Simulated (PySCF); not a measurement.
## Electronic structure of C$_{5}$H$_{8}$AlNO$_{3}$ in real space

```xyz
18

N     1.2774    1.3095   -0.2082
Al    2.3107   -0.4580   -0.1665
C    -0.9516   -1.9966    1.2645
C    -1.4928   -0.8934    0.6109
C    -1.8982    0.0897    0.0270
C    -2.4351    1.2003   -0.6721
O    -3.5985    1.4750   -0.8069
O    -1.4453    1.9799   -1.2102
C     0.3763   -2.2424    1.2623
O     1.2723   -1.4911    0.6713
H     1.0957    1.5975    0.7533
H     0.3732    1.2977   -0.6920
H     1.8469    2.0321   -0.6404
H     2.4706   -0.7914   -1.6661
H     3.5186   -0.0186    0.7007
H    -1.6307   -2.6656    1.7690
H    -1.8567    2.7017   -1.7095
H     0.7583   -3.1200    1.7813
```

Geometry: GFN2-xTB.

These are results of PBE0/pcSseg-1, SCF density, gas phase, non-relativistic (PySCF), not measurements.

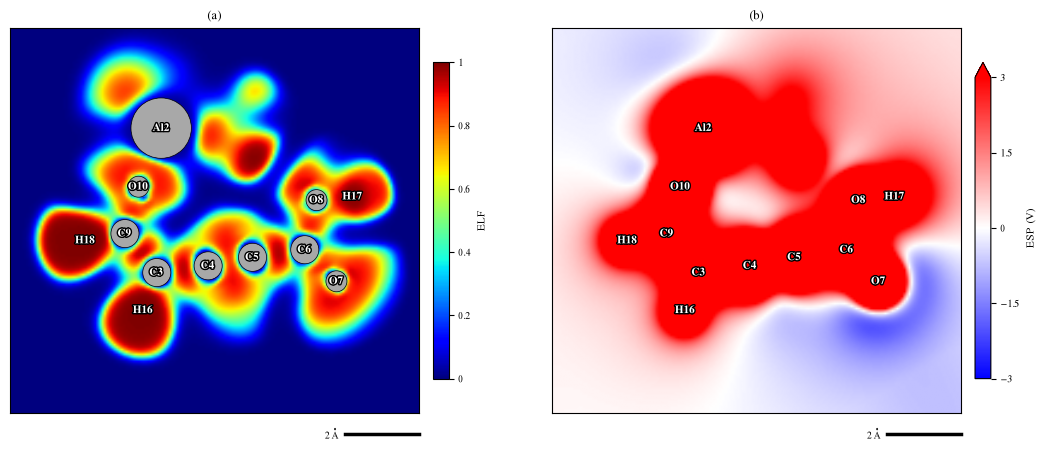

Figure 1. (a) electron localisation function; (b) electrostatic potential on the plane of atoms C9, C3 and H16. Grey discs cover the atomic cores in the ELF map.

### What do the fields say about this system?

Atoms in the plane: Al, C, O and H.
C–O (1.20 Å): the ELF peaks at about 0.85 between the atoms: a multiple bond.
C–C (1.21 Å): the ELF peaks at about 0.85 between the atoms; a short, multiple covalent bond.
Al–O (1.69 Å): the ELF peaks at about 0.85 in the valence shell of O, 0.6 Å from its nucleus, and is about 0.35 at the midpoint.
O–H (0.97 Å): the ELF climbs to about 1 towards the hydrogen, as it does in any bond to H: a covalent bond by its length.
C–O (1.31 Å): the ELF peaks at about 0.90 between the atoms (a polar covalent bond).
The ELF also peaks beside O7 and O10, away from the bonds: lone-pair regions.
In this plane, outside the dense part of the molecule, the potential is most negative (−2.0 V) near O7.

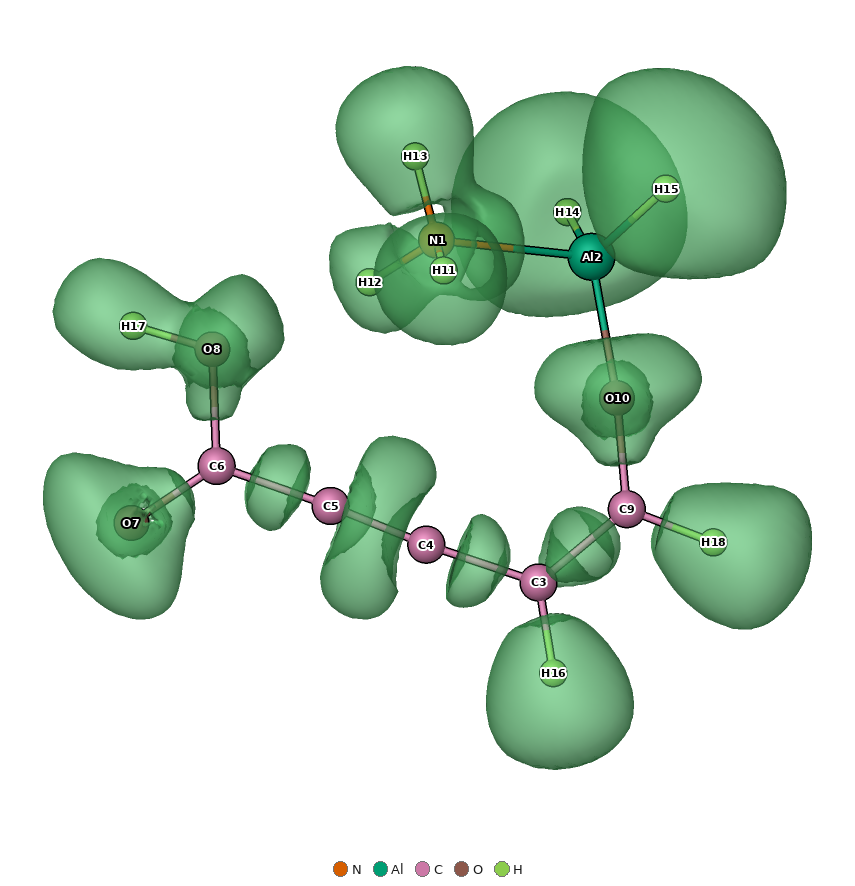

Figure 2. Isosurface of the electron localisation function at 0.75 (green), seen across its widest extent. Core shells and regions of very low density are left out.

### Where are the electrons localised?

The ELF exceeds this value in four regions between bonded C–C atoms (shared pairs), four regions around hydrogen nuclei, two regions on O in which the atom's valence shell and bonds are merged, one joined region spread over several atoms (H, N), in which their bonds and any lone pairs are merged and one joined region spread over several atoms (H, O), in which their bonds and any lone pairs are merged.

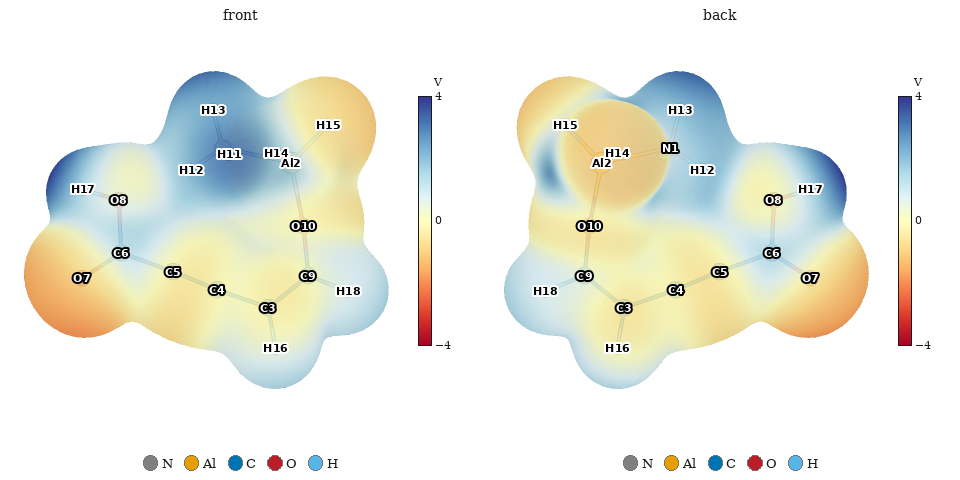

Figure 3. The electrostatic potential painted on the density surface at 0.004 e/bohr³, seen from the front and from behind; the colour scale runs from red (negative) to blue (positive).

### Which sites attract a positive test charge, and which a negative one?

A positive charge is drawn to the negative regions and a negative charge to the positive ones. The most negative region (about −1.8 V) lies over O7, the most positive (about +3.6 V) over H17. O7 is a likely acceptor of a hydrogen bond.

The PBE0/pcSseg-1 NMR shielding run behind this (18 atoms in its input) took 1.8 min (wall time) on one thread of Arm Neoverse N1, with a peak memory of 1 GiB. The host was shared, so the time is rough.
